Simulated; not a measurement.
**H₄OSi···CH₅N: density, localisation and related maps**

The calculation's input:

```
crystal:
  periodic: [false, false, false]
  atoms:
    - {symbol: Si, position_ang: [0.165089, 0.409747, 1.328938]}
    - {symbol: N, position_ang: [0.261170, -0.341694, -0.794377]}
    - {symbol: C, position_ang: [-1.000798, -0.245809, -1.511484]}
    - {symbol: H, position_ang: [-0.285710, 1.649546, 0.628531]}
    - {symbol: H, position_ang: [0.204624, 0.889798, 2.767827]}
    - {symbol: H, position_ang: [-0.904884, -0.629514, 1.406380]}
    - {symbol: H, position_ang: [0.994358, 0.192540, -1.245928]}
    - {symbol: O, position_ang: [1.765332, -0.073058, 1.187297]}
    - {symbol: H, position_ang: [0.591250, -1.297965, -0.735264]}
    - {symbol: H, position_ang: [-1.317973, 0.798170, -1.533179]}
    - {symbol: H, position_ang: [-1.760500, -0.811080, -0.968829]}
    - {symbol: H, position_ang: [-0.949457, -0.619892, -2.538185]}
    - {symbol: H, position_ang: [2.237500, 0.079112, 2.008175]}
basis:
  gaussian: {orbitals: def2-TZVPP}
hamiltonian: {xc: pbe0, dispersion: d4}
output: {orbitals: {seedname: orbitals}}
```

Run with:

```sh
dft run in.yaml --threads 4 --pin off --events-out ev --progress --plain --max-ram 9574MiB
```

The product side of a reaction path; geometry: PBE0-D4/def2-TZVP.

Level of theory: RKS PBE0-D4/def2-TZVPP.

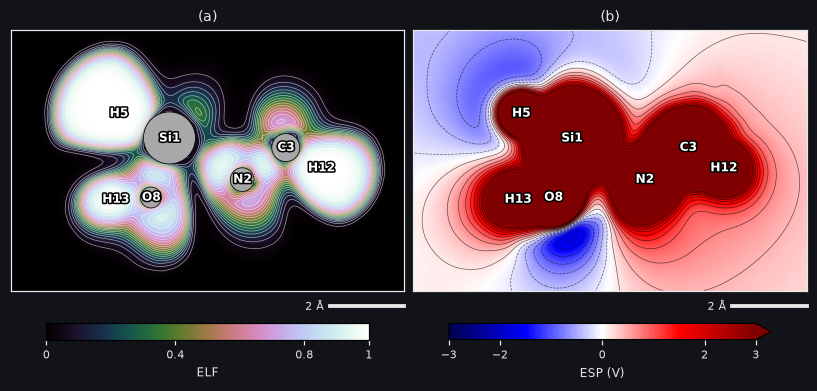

Figure 1. (a) electron localisation function; (b) molecular electrostatic potential on the plane of atoms N2, C3 and H12. Grey discs cover the atomic cores in the ELF map.

Read the bonding off the picture.

Atoms in the plane: Si, N, C, H and O. Si1···N2 (2.25 Å): the ELF peaks at about 0.95 in the valence shell of N, 0.6 Å from its nucleus, and is about 0.65 at the midpoint. C–N (1.45 Å): the ELF peaks at about 0.95 between the atoms (localised, covalent bonding). Si–O (1.68 Å): the ELF peaks at about 0.90 between the atoms: a shared but strongly polarised pair. O–H (0.96 Å): the ELF climbs to about 1 towards the hydrogen, as it does in any bond to H; an ordinary covalent bond to hydrogen. C–H (1.09 Å): the ELF climbs to about 1 towards the hydrogen; an ordinary covalent bond to hydrogen. The ELF also peaks beside O8, away from the bonds: lone-pair regions. Outside the dense part of the complex the potential is most negative (−1.8 V) near O8.

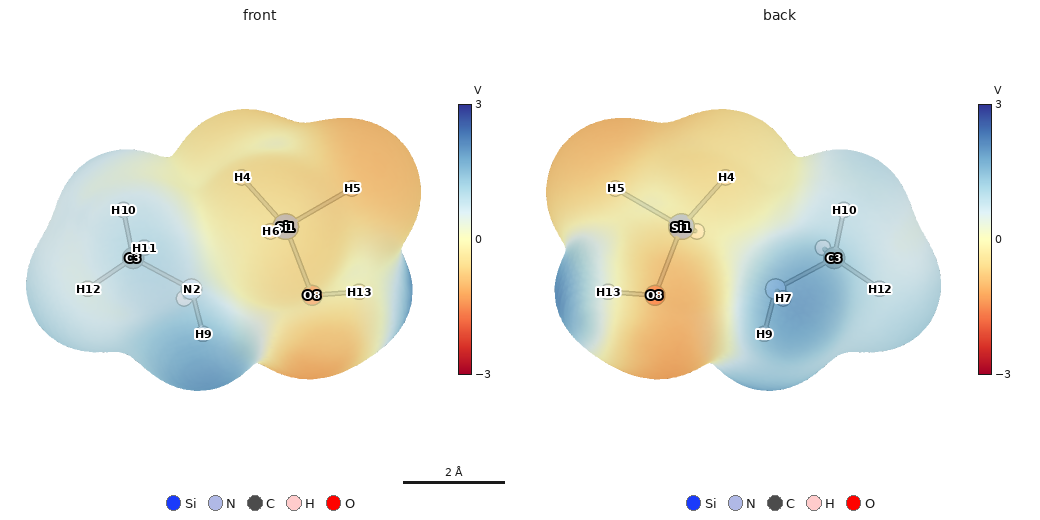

Figure 2. The molecular electrostatic potential painted on the density surface at 0.002 e/bohr³, seen from the front and from behind; red is negative and blue positive.

Where is the surface potential most negative and most positive?

The most negative region (about −1.2 V) lies over O8, the most positive (about +2.0 V) over H7, H9 and H13. O8 is a likely acceptor of a hydrogen bond.

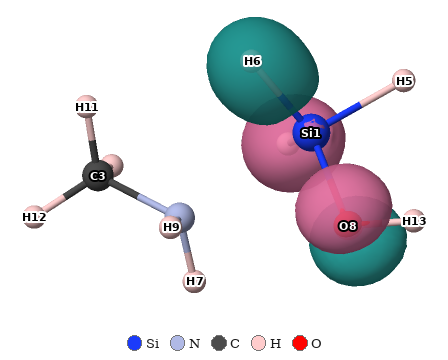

Figure 3. The HOMO−1 at ±0.2 Å⁻³ᐟ² (teal and pink are the two phases), seen at a tilt.

Describe this orbital and give its energy.

Its weight (Hirshfeld) is mainly on O8 (about 40 %), Si1 (about 25 %), H4 (about 15 %) and H6 (about 15 %). Its energy is −8.19 eV.

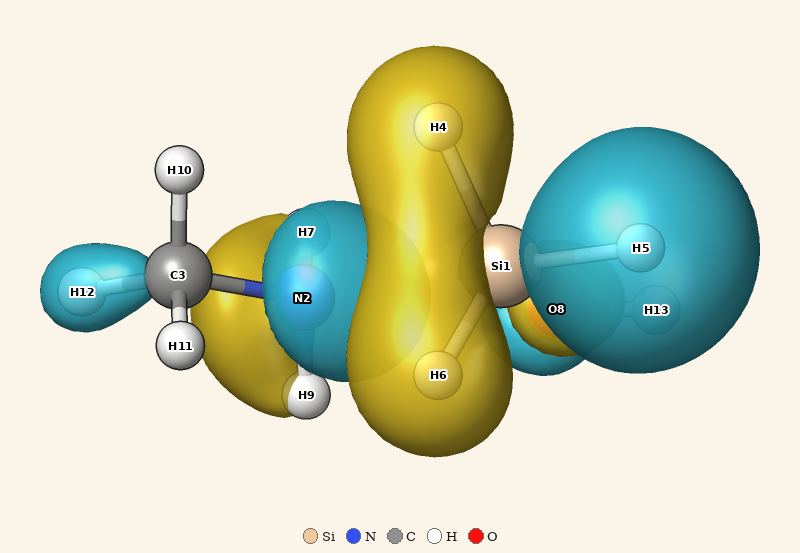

Figure 4. The HOMO at ±0.1 Å⁻³ᐟ² (yellow and cyan are the two phases), seen from one side.

What is the character of this orbital?

It lies mainly on H5 (about 25 %), Si1 (about 25 %), N2 (about 20 %), H4 (about 10 %) and H6 (about 10 %). Its energy is −7.16 eV.

Run time: the PBE0-D4/def2-TZVPP run behind this (13 atoms in its input) needed 5.5 s on 4 threads of Intel Xeon at 2.5 GHz. The host was shared, so the time is rough. The program was a development build.
